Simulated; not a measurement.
```yaml
atoms:
  - { symbol: C, position_ang: [-1.0303, -0.9117, 0.1359] }
  - { symbol: C, position_ang: [0.1197, -1.0449, 0.9038] }
  - { symbol: C, position_ang: [1.1315, -0.1269, 0.7521] }
  - { symbol: N, position_ang: [0.9854, 0.8721, -0.1299] }
  - { symbol: C, position_ang: [-0.1096, 1.0313, -0.8868] }
  - { symbol: C, position_ang: [-1.1464, 0.1366, -0.7683] }
  - { symbol: H, position_ang: [-1.8379, -1.6266, 0.2422] }
  - { symbol: H, position_ang: [0.2351, -1.8523, 1.6145] }
  - { symbol: H, position_ang: [2.0590, -0.1554, 1.3085] }
  - { symbol: H, position_ang: [1.7408, 1.5405, -0.2295] }
  - { symbol: H, position_ang: [-0.1164, 1.8748, -1.5645] }
  - { symbol: H, position_ang: [-2.0310, 0.2625, -1.3780] }
```

Geometry: PBE0-D4/def2-TZVP.

Method: RKS PBE0-D4/def2-TZVPP.

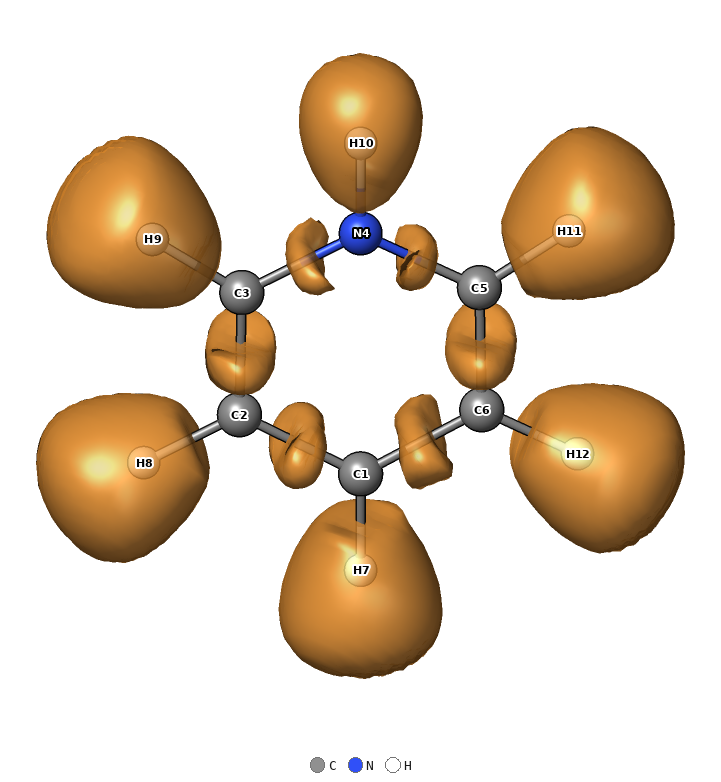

C5H6N (charge +1). Isosurface of the ELF at 0.85 (orange), seen at a tilt. Core shells and regions of very low density are left out.

What do the ELF domains correspond to?

Answer. The surface consists of four regions between bonded C–C atoms (shared pairs), two regions between bonded C–N atoms (shared pairs) and six regions around hydrogen nuclei. Profiles from the grid: C–N (1.34 Å): the ELF peaks at about 0.90 between the atoms, as expected for localised, covalent bonding. C–C (1.37 Å): the ELF peaks at about 0.95 between the atoms, as expected for a covalent bond.

Run time: the PBE0-D4/def2-TZVPP single point behind this (12 atoms in its input) took 8 s of wall time on 2 threads (processor not recorded). Command: `dft run in.yaml --threads 2 --pin off --events-out ev --progress --plain --max-ram 32768MiB --backend cpu`. The program was a development build.
